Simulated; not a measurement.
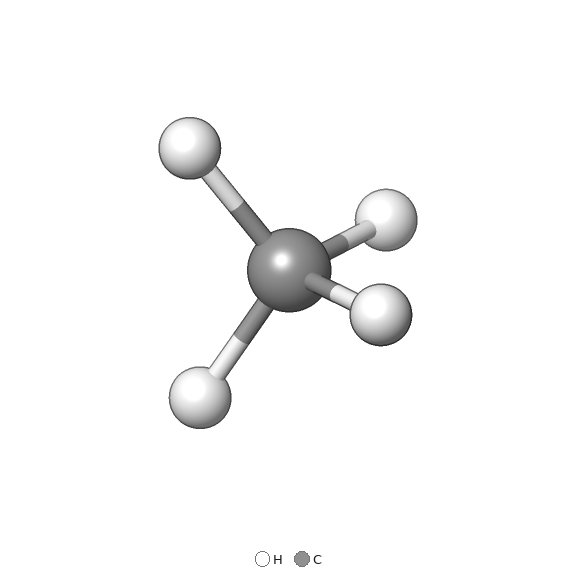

Rendered structure (ball-and-stick style). Every bond is drawn as one stick, whatever its order.

The geometry was computed by an optimisation with PBE0-D4/def2-TZVP.

Question: What is the molecular formula?

Answer: CH₄, 5 atoms: 1 carbon and 4 hydrogen.

Question: How many bonds of each kind are drawn?

Answer: 4 C–H. Sticks follow a distance rule.

Question: Give the symmetry (Schoenflies symbol).

Answer: Td.

The parts below concern this one geometry. Atoms keep their numbers from picture to picture.

## Charges

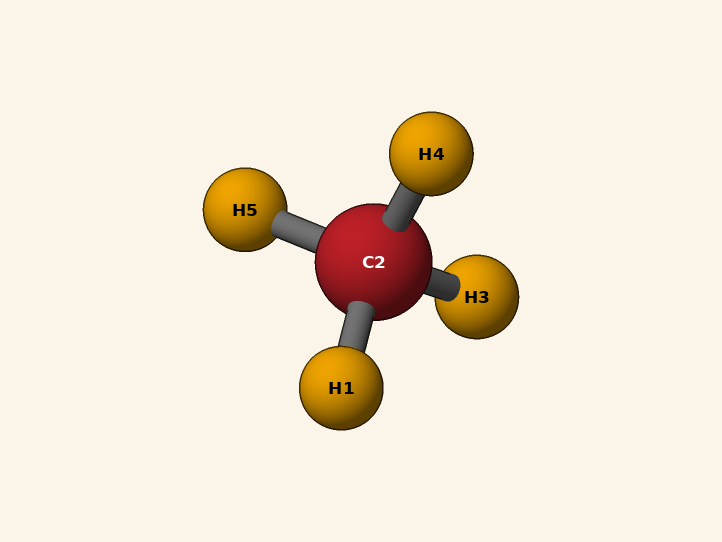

The questions are on Mulliken charges. Level of theory: RKS PBE0-D4/def2-TZVP.

Give the Mulliken charges atom by atom.

```json
{"atom": "H1", "value (e)": "0.13"}
{"atom": "C2", "value (e)": "−0.53"}
{"atom": "H3", "value (e)": "0.13"}
{"atom": "H4", "value (e)": "0.13"}
{"atom": "H5", "value (e)": "0.13"}
```

## Vibrations

Harmonic vibrations computed with RKS PBE0-D4/def2-TZVP at a stationary point of the same level.

Question: How many vibrational modes are there, and where do they lie?

Answer: 9 modes: 1326, 1326, 1326, 1551, 1551, 3047, 3168, 3168, 3168 cm⁻¹.

## Thermal motion

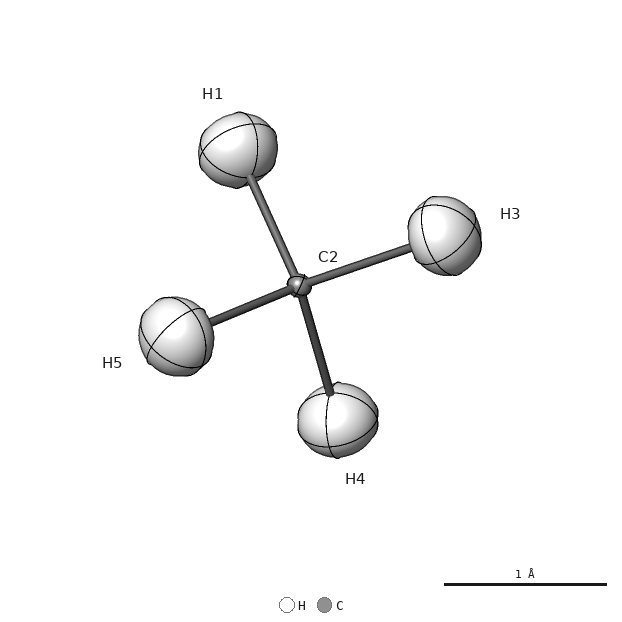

Displacement ellipsoids at the 50 % level, enlarged 2 times, from the internal vibrations of the free molecule (harmonic, no overall translation or rotation; no half-axis is drawn under 0.075 Å). Vibrations computed with RKS PBE0-D4/def2-TZVP. Temperature: 200 K.

Question: Which atom has the largest mean-square displacement?

Answer: H1, H3, H4, H5, with U_eq = 0.0061 Å².

List U_eq and the three principal root-mean-square amplitudes for each kind of atom.

```tsv
atom	U_eq (Å²)	rms amplitudes (Å)
H1, H3, H4, H5	0.0061	0.071, 0.081, 0.081
C2	0.00021	0.014, 0.014, 0.014
```

Mulliken values depend strongly on the basis set and can even reverse the polarity of a bond.

Wall times with 5 atoms in the input: PBE0-D4/def2-TZVP relaxation, 3.1 s; PBE0-D4/def2-TZVP vibrational analysis, 5.5 s. They ran on 4 threads of Intel Xeon at 2.5 GHz. Launch command: `dft run in.yaml --threads 4 --pin off --events-out ev --progress --plain --max-ram 9574MiB`. This isn't a like-for-like benchmark. The hosts were shared, and the program was a development build.
